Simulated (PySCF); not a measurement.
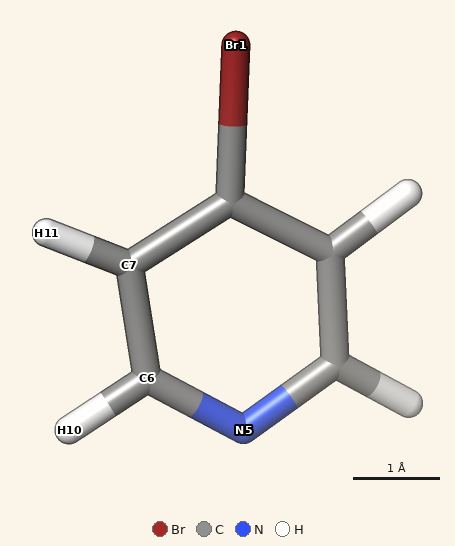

**Figure 1.** The structure as given in the input (stick view, seen at a tilt; atoms are numbered from 1 in the order of the input). Bond lengths as drawn: Br–C 1.87 Å, C–C 1.36 to 1.39 Å, C–H 1.07 to 1.14 Å and C–N 1.32 to 1.33 Å.

C$_{5}$H$_{4}$BrN: NMR shielding calculation

- system: C$_{5}$H$_{4}$BrN, SMILES Brc1ccncc1
- method: GIAO PBE/pcSseg-1 NMR shielding, non-relativistic, gas phase (PySCF 2.14.0)

The geometry comes from this level: GFN2-xTB, MD frame at 3933 fs, 200 K. Figures and captions count atoms from 1; the log counts them from 0 in places.

### Log
```
coarse grid: 48240 points
cycle   1  E = -2820.7793520597  dE = -9.299e-02  |g| = 9.337e-01  |ddm| = 3.609e+00
cycle   2  E = -2820.6836840814  dE =  9.567e-02  |g| = 9.158e-01  |ddm| = 1.445e+00
cycle   3  E = -2820.7893464671  dE = -1.057e-01  |g| = 4.494e-01  |ddm| = 1.381e+00
cycle   4  E = -2820.8351964567  dE = -4.585e-02  |g| = 1.749e-01  |ddm| = 5.836e-01
cycle   5  E = -2820.8419070003  dE = -6.711e-03  |g| = 5.169e-02  |ddm| = 2.275e-01
cycle   6  E = -2820.8426216945  dE = -7.147e-04  |g| = 1.475e-02  |ddm| = 6.837e-02
cycle   7  E = -2820.8426667918  dE = -4.510e-05  |g| = 5.213e-03  |ddm| = 1.625e-02
cycle   8  E = -2820.8426738988  dE = -7.107e-06  |g| = 1.058e-03  |ddm| = 6.613e-03
final grid: 101600 points
cycle   9  E = -2820.8427067712  dE =  5.227e-07  |g| = 1.772e-03  |ddm| = 3.212e-03
cycle  10  E = -2820.8427035114  dE =  3.260e-06  |g| = 3.872e-03  |ddm| = 5.492e-03
cycle  11  E = -2820.8427075116  dE = -4.000e-06  |g| = 5.823e-04  |ddm| = 4.033e-03
cycle  12  E = -2820.8427075965  dE = -8.497e-08  |g| = 1.608e-04  |ddm| = 7.045e-04
cycle  13  E = -2820.8427076030  dE = -6.456e-09  |g| = 2.947e-05  |ddm| = 1.856e-04
cycle  14  E = -2820.8427076032  dE = -2.024e-10  |g| = 5.092e-06  |ddm| = 3.058e-05
```

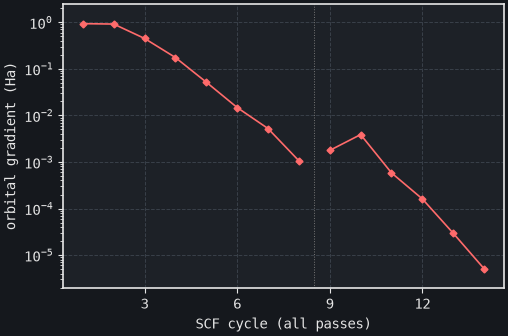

**Figure 2.** Convergence of the self-consistent field: orbital gradient against the SCF cycle. The dotted line marks the change from a coarse to the final integration grid. The first 8 cycles use a coarse grid, the final grid takes over at cycle 9, and the field converges after 14 cycles in all.

```
converged SCF energy = -2820.8427076032

GIAO shielding tensors (ppm)
atom      isotropic    diamagn.    paramagn.     s11        s22        s33       span
  0 Br    1873.665    3124.799   -1251.134   1370.125   1479.755   2771.115   1400.991
  1 C       30.790     254.225    -223.435    -57.088     24.678    124.780    181.868
  2 C       51.182     249.598    -198.416    -43.285     61.767    135.064    178.349
  3 C       30.621     254.070    -223.449    -70.851     27.455    135.258    206.109
  4 N      -82.418     334.675    -417.093   -390.918   -157.957    301.620    692.538
  5 C       27.515     255.848    -228.333    -74.451     21.654    135.342    209.793
  6 C       51.259     248.258    -196.999    -58.146     62.058    149.865    208.011
  7 H       23.600      29.566      -5.966     18.418     22.234     30.148     11.730
  8 H       23.049      25.816      -2.767     19.498     22.746     26.903      7.406
  9 H       22.939      30.109      -7.170     18.663     22.108     28.047      9.384
 10 H       24.033      33.266      -9.233     20.958     21.327     29.814      8.856
```

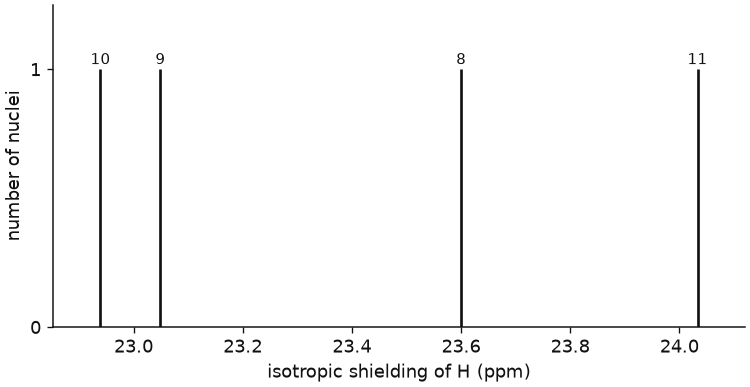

**Figure 3.** Isotropic shieldings of the hydrogen nuclei in this fixed geometry, labelled by atom number; shielding grows to the right, so chemical shift grows to the left. The least shielded is H10 (22.9 ppm), the most shielded H11 (24.0 ppm).

This output came from the following input.

### The input
```
{"job": {"kind": "nmr", "xc": "PBE", "basis": "pcSseg-1", "pop": false}, "charge": 0, "multiplicity": 1}
Br    -1.382149     1.539200    -2.512436
C      0.376492     1.384333    -3.127580
C      0.544573     1.137904    -4.466798
C      1.775151     0.977990    -5.019276
N      2.858954     1.142560    -4.279773
C      2.667743     1.360473    -2.984225
C      1.477815     1.484936    -2.290469
H     -0.397325     0.995463    -5.086183
H      1.947713     0.663013    -6.028513
H      3.548086     1.417825    -2.341722
H      1.443886     1.653221    -1.227396
```

The first line tells a small driver script what to run in PySCF; the rest is the geometry in Å.

Run as:
```bash
OMP_NUM_THREADS=1 python <driver script> task.json out
```

### Results in brief

| quantity | value |
| --- | --- |
| outcome | converged |
| total energy | −2820.842708 hartree |
| HOMO | −6.13 eV |
| LUMO | −2.07 eV |
| dipole moment | 0.93 D |
| isotropic shielding, Br | 1873.7 ppm |
| isotropic shielding, C | 27.5 to 51.3 ppm |
| isotropic shielding, N | −82.4 ppm |
| isotropic shielding, H | 22.9 to 24.0 ppm |
| hardware | 1 CPU thread, shared host |
| wall time | 24 s |
| peak memory | 0.66 GiB |

Spin–orbit coupling is left out, which matters for the heavy atoms.

Hardware: one thread of AMD EPYC 7B13. The machine was shared with other jobs.
